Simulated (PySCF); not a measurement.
**C₂HBF (SMILES F[B-]1=C=C1) (charge −1): density, localisation and related maps**

Input

```
import pyscf.grad
from pyscf import gto, dft

molecule = gto.Mole()
molecule.atom = 'mol.xyz'
molecule.basis = 'def2-tzvpd'
molecule.max_memory = 3720
molecule.verbose = 3
molecule.charge = -1
molecule.spin = 0
molecule.build()

myscf = dft.RKS(molecule)
myscf.xc = 'pbe0'
myscf = myscf.density_fit(auxbasis='def2-universal-jkfit')
myscf.conv_tol = 1e-09
myscf.max_cycle = 100
myscf.grids.level = 3
myscf.kernel()
if not myscf.converged:
    myscf = myscf.newton().run(myscf.mo_coeff, myscf.mo_occ)

e_tot = myscf.e_tot
print(f'total energy: {e_tot:.8f} hartree')
grad = myscf.Gradients().kernel()
myscf.analyze()
```

Command:

```sh
OMP_NUM_THREADS=2 python run.py
```

Geometry: PBE-D3(BJ)/def2-SVPD; the highest occupied orbital lies above zero, a sign that basis and functional describe the outermost electron poorly.

Theory: Gaussian-basis quantum chemistry of an isolated molecule with PySCF, energy and nuclear gradient, functional PBE0 in PySCF.

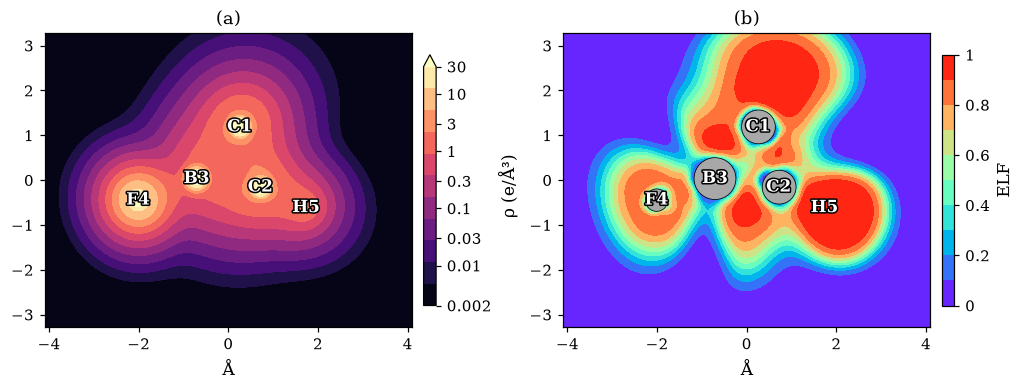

Figure 1. (a) electron density; (b) electron localisation function on the molecular plane. Grey discs cover the atomic cores in the ELF map.

Describe what can be read from this map.

- Atoms in the plane: C, B, F and H.
- B–F (1.39 Å): ρ at the midpoint is about 1.8 e/Å³; the ELF peaks at about 0.85 between the atoms: a shared but strongly polarised pair.
- C–C (1.42 Å): ρ is about 1.9 e/Å³ halfway; the ELF peaks at about 0.85 between the atoms: a covalent bond.
- C–B (1.44 Å): ρ at the midpoint is about 1.5 e/Å³; the ELF peaks at about 0.75 between the atoms, as expected for a covalent bond.
- C–H (1.11 Å): ρ at the midpoint is about 1.9 e/Å³; the ELF climbs to about 1 towards the hydrogen, as it does in any bond to H; an ordinary covalent bond to hydrogen.
- C–B (1.51 Å): ρ is about 1.5 e/Å³ halfway; the ELF peaks at about 0.85 between the atoms, as expected for a covalent bond.
- The ELF also peaks beside F4 and C1, away from the bonds: lone-pair regions.

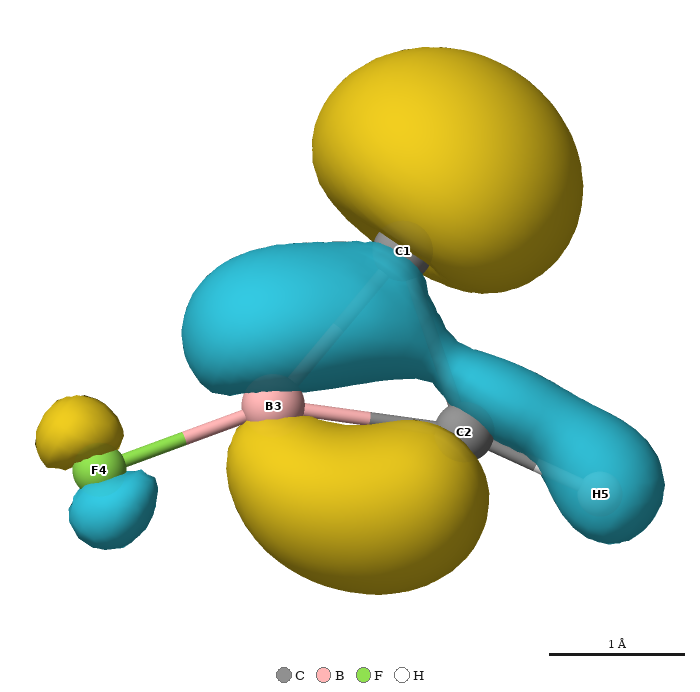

Figure 2. The HOMO at ±0.15 Å⁻³ᐟ² (yellow and cyan are the two phases), seen across its widest extent.

Where does this orbital lie, and at what energy?

Its weight (Hirshfeld) is mainly on C1 (about 60 %), B3 (about 20 %) and C2 (about 15 %); it is symmetric in the molecular plane (an in-plane orbital: σ, lone-pair or in-plane π type). Its energy is 0.42 eV.

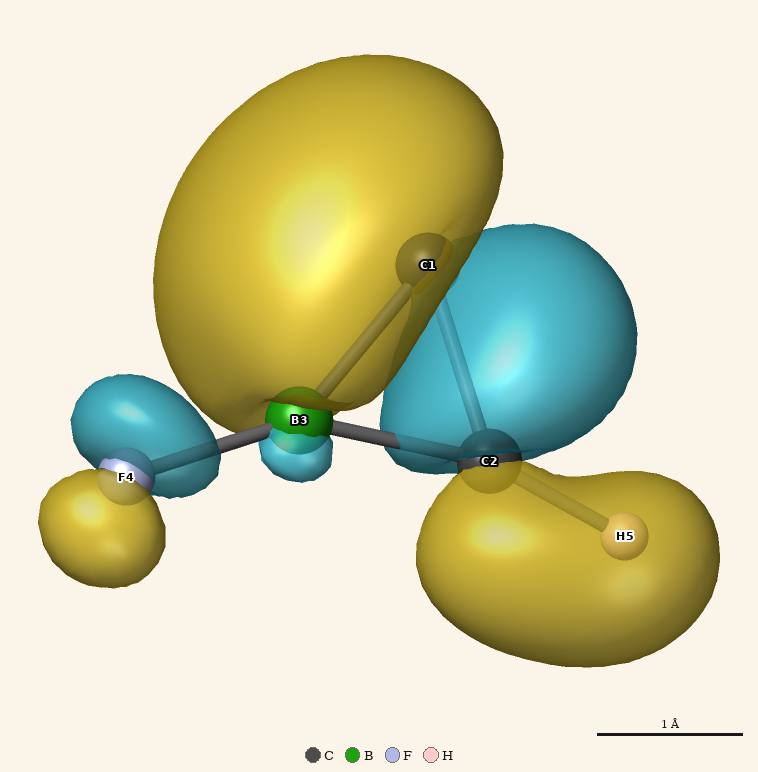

Figure 3. The HOMO−1 at ±0.1 Å⁻³ᐟ² (yellow and cyan are the two phases), seen at a tilt.

Where does this orbital lie, and at what energy?

Its weight (Hirshfeld) is mainly on C1 (about 50 %), C2 (about 20 %) and B3 (about 20 %); it is symmetric in the molecular plane (an in-plane orbital: σ, lone-pair or in-plane π type). Its energy is −2.28 eV.

Cost: the PySCF run behind this (5 atoms in its input) took 23 s on 2 threads of Intel Xeon at 2.5 GHz (Skylake/Cascade Lake). The host was shared with other jobs.
